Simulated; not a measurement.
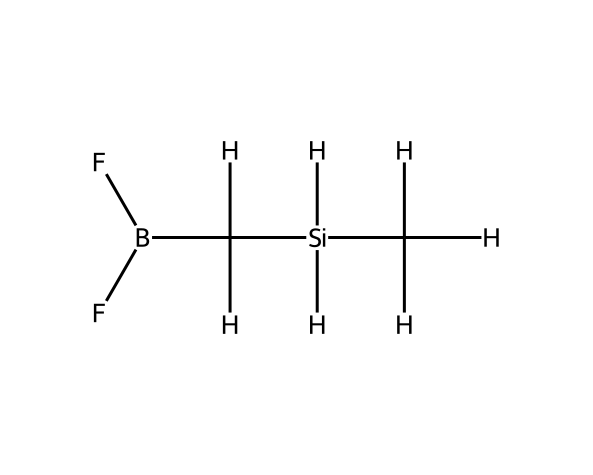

Simulated data, not a measurement (program: the program).

2D structure.

**Write the SMILES.**

C[SiH2]CB(F)F

**Give the formula, hydrogens included.**

C2H7BF2Si.

**An optimisation with PBE-D4/def2-SVP gave a structure of which point group?**

C1. Other conformers may differ.

The run behind this (13 atoms in its input) took 29 s on 2 threads of AMD EPYC 7R13. The host was shared with other jobs. The program was a development build.
